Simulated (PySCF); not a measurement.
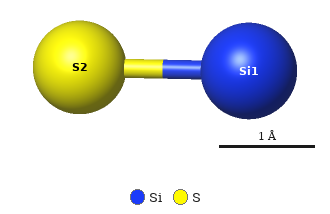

*The input geometry (ball-and-stick view, seen at a tilt; atoms are numbered from 1 in the order of the input).*

## Single-point calculation, with input and output: SiS

System: SiS.
Method: UHF/6-311++g**, mp2 (PySCF 2.14.0).

Some settings of this run were made unusual or wrong on purpose.

## The input
```python
from pyscf import gto, scf, mp

mol = gto.M(
    atom='Si 0 0 0; S 0 0 1.795',
    basis='6-311++g**',
    charge=0,
    spin=0,
    verbose=4,
)
mf = scf.UHF(mol)
mf.init_guess = 'chk'
mf.kernel()
mp.MP2(mf, frozen=10).kernel()
mf.dip_moment()
print('orbital energies (hartree):', [e[max(0, n-3):n+3].round(4) for e, n in zip(mf.mo_energy, mol.nelec)])
```

Command:
```bash
OMP_NUM_THREADS=1 python input.py
```

## What the program printed
```
PySCF version 2.14.0

[INPUT] verbose = 4
[INPUT] num. atoms = 2
[INPUT] num. electrons = 30
[INPUT] charge = 0
[INPUT] spin (= nelec alpha-beta = 2S) = 0
[INPUT] symmetry False subgroup None
[INPUT] Mole.unit = angstrom
[INPUT] Symbol           X                Y                Z      unit          X                Y                Z       unit  Magmom
[INPUT]  1 Si     0.000000000000   0.000000000000   0.000000000000 AA    0.000000000000   0.000000000000   0.000000000000 Bohr   0.0
[INPUT]  2 S      0.000000000000   0.000000000000   1.795000000000 AA    0.000000000000   0.000000000000   3.392058393594 Bohr   0.0

nuclear repulsion = 66.0365990228858
number of shells = 28
number of NR pGTOs = 98
number of NR cGTOs = 60
basis = 6-311++g**
ecp = {}

******** <class 'pyscf.scf.uhf.UHF'> ********
method = UHF
initial guess = chk
damping factor = 0
level_shift factor = 0
DIIS = <class 'pyscf.scf.diis.CDIIS'>
diis_start_cycle = 1
diis_space = 8
diis_damp = 0
SCF conv_tol = 1e-09
SCF conv_tol_grad = None
SCF max_cycles = 50
direct_scf = True
direct_scf_tol = 1e-13
number electrons alpha = 15  beta = 15
Set gradient conv threshold to 3.16228e-05

init E= -686.65674002302
  alpha nocc = 15  HOMO = -0.256002012232515  LUMO = -0.0128316101102666
  beta  nocc = 15  HOMO = -0.258593712919519  LUMO = -0.0128316101102666
  HOMO = -0.256002012233  LUMO = -0.0128316101103  gap/eV = 6.61700
cycle= 1 E= -686.430634197719  delta_E= 0.226  |g|= 0.228  |ddm|= 1.08
  alpha nocc = 15  HOMO = -0.384017283866047  LUMO = 0.00630557619750261
  beta  nocc = 15  HOMO = -0.384157889849527  LUMO = 0.00630557619750261
  HOMO = -0.384017283866  LUMO = 0.0063055761975  gap/eV = 10.62123
cycle= 2 E= -686.457911178577  delta_E= -0.0273  |g|= 0.154  |ddm|= 0.572
  alpha nocc = 15  HOMO = -0.388905439230027  LUMO = 0.0228704386005472
  beta  nocc = 15  HOMO = -0.38870544287167  LUMO = 0.0228704386005472
  HOMO = -0.388705442872  LUMO = 0.0228704386005  gap/eV = 11.19955
cycle= 3 E= -686.471934443453  delta_E= -0.014  |g|= 0.0173  |ddm|= 0.185
  alpha nocc = 15  HOMO = -0.38735965514918  LUMO = 0.0265633886080348
  beta  nocc = 15  HOMO = -0.38726956193751  LUMO = 0.0265633886080348
  HOMO = -0.387269561938  LUMO = 0.026563388608  gap/eV = 11.26097
cycle= 4 E= -686.472185197955  delta_E= -0.000251  |g|= 0.00508  |ddm|= 0.0421
  alpha nocc = 15  HOMO = -0.388599622084515  LUMO = 0.0264417152139228
  beta  nocc = 15  HOMO = -0.388560964138403  LUMO = 0.0264417152139228
  HOMO = -0.388560964138  LUMO = 0.0264417152139  gap/eV = 11.29280
cycle= 5 E= -686.472212195002  delta_E= -2.7e-05  |g|= 0.000919  |ddm|= 0.0159
  alpha nocc = 15  HOMO = -0.388653371128928  LUMO = 0.0263887929601153
  beta  nocc = 15  HOMO = -0.38863167153459  LUMO = 0.0263887929601153
  HOMO = -0.388631671535  LUMO = 0.0263887929601  gap/eV = 11.29328
cycle= 6 E= -686.472213396963  delta_E= -1.2e-06  |g|= 0.000345  |ddm|= 0.00319
  alpha nocc = 15  HOMO = -0.388699370735189  LUMO = 0.0263693875912238
  beta  nocc = 15  HOMO = -0.388686121301658  LUMO = 0.0263693875912238
  HOMO = -0.388686121302  LUMO = 0.0263693875912  gap/eV = 11.29424
cycle= 7 E= -686.472213755166  delta_E= -3.58e-07  |g|= 0.00025  |ddm|= 0.00111
  alpha nocc = 15  HOMO = -0.388681840356341  LUMO = 0.0263871884771274
  beta  nocc = 15  HOMO = -0.388676901811368  LUMO = 0.0263871884771274
  HOMO = -0.388676901811  LUMO = 0.0263871884771  gap/eV = 11.29447
cycle= 8 E= -686.472214116975  delta_E= -3.62e-07  |g|= 0.000172  |ddm|= 0.00128
  alpha nocc = 15  HOMO = -0.388672195541736  LUMO = 0.0264047596478112
  beta  nocc = 15  HOMO = -0.388672864572707  LUMO = 0.0264047596478112
  HOMO = -0.388672195542  LUMO = 0.0264047596478  gap/eV = 11.29482
cycle= 9 E= -686.472214416143  delta_E= -2.99e-07  |g|= 7.78e-05  |ddm|= 0.00162
  alpha nocc = 15  HOMO = -0.388682053427568  LUMO = 0.0264118556609182
  beta  nocc = 15  HOMO = -0.388683443915153  LUMO = 0.0264118556609182
  HOMO = -0.388682053428  LUMO = 0.0264118556609  gap/eV = 11.29528
cycle= 10 E= -686.472214474914  delta_E= -5.88e-08  |g|= 1.63e-05  |ddm|= 0.000945
  alpha nocc = 15  HOMO = -0.3886787156212  LUMO = 0.0264158920661059
  beta  nocc = 15  HOMO = -0.388679490993685  LUMO = 0.0264158920661059
  HOMO = -0.388678715621  LUMO = 0.0264158920661  gap/eV = 11.29530
cycle= 11 E= -686.472214476018  delta_E= -1.1e-09  |g|= 3.76e-06  |ddm|= 0.000126
  alpha nocc = 15  HOMO = -0.388679544851741  LUMO = 0.0264157018566386
  beta  nocc = 15  HOMO = -0.388680028239084  LUMO = 0.0264157018566386
  HOMO = -0.388679544852  LUMO = 0.0264157018566  gap/eV = 11.29532
cycle= 12 E= -686.472214476044  delta_E= -2.57e-11  |g|= 1.45e-06  |ddm|= 1.25e-05
  alpha nocc = 15  HOMO = -0.388679428043115  LUMO = 0.0264158287960962
  beta  nocc = 15  HOMO = -0.38867973633776  LUMO = 0.0264158287960962
  HOMO = -0.388679428043  LUMO = 0.0264158287961  gap/eV = 11.29532
```

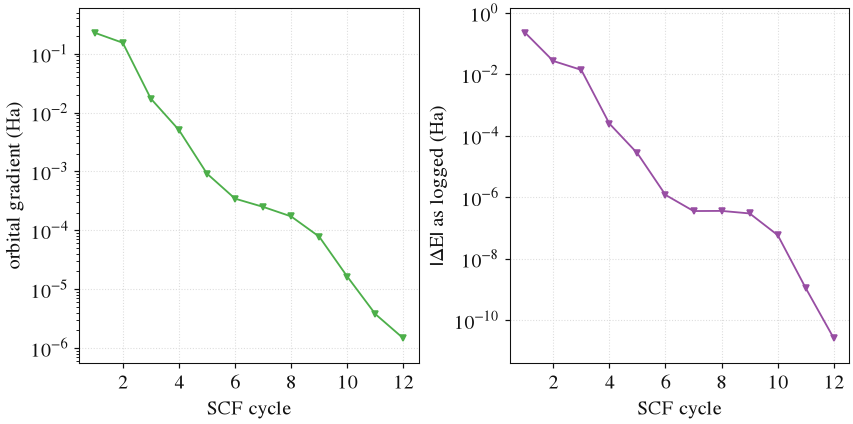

*Convergence of the self-consistent field: orbital gradient and size of the energy change against the SCF cycle.*

The residual falls at every step.

```
Extra cycle  E= -686.472214476046  delta_E= -2.73e-12  |g|= 7.94e-07  |ddm|= 5.13e-06
converged SCF energy = -686.472214476046  <S^2> = 8.8817842e-12  2S+1 = 1

******** <class 'pyscf.mp.ump2.UMP2'> ********
nocc = (np.int64(5), np.int64(5)), nmo = (50, 50)
frozen orbitals 10
E(UMP2) = -686.669768287155  E_corr = -0.197553811108482
E(SCS-UMP2) = -686.666904912452  E_corr = -0.19469043640532
E_corr(same-spin) = -0.0488932349132979
E_corr(oppo-spin) = -0.148660576195184
Dipole moment(X, Y, Z, Debye): -0.00000, -0.00000, -1.75533
orbital energies (hartree): [array([-0.4124, -0.4124, -0.3887,  0.0264,  0.0264,  0.0594]), array([-0.4124, -0.4124, -0.3887,  0.0264,  0.0264,  0.0594])]
```

## Outcome

| quantity | value |
| --- | --- |
| outcome | converged |
| SCF energy | −686.472214 hartree |
| dipole moment | 1.76 D |
| hardware | 1 CPU thread, shared host |
| wall time | 1.2 s |

Some settings of this run were drawn to be unusual or wrong. It converged; results that depend on the unusual settings are not reference values.

Hardware used: one thread of Intel Xeon Platinum 8375C. The machine was shared with other jobs.
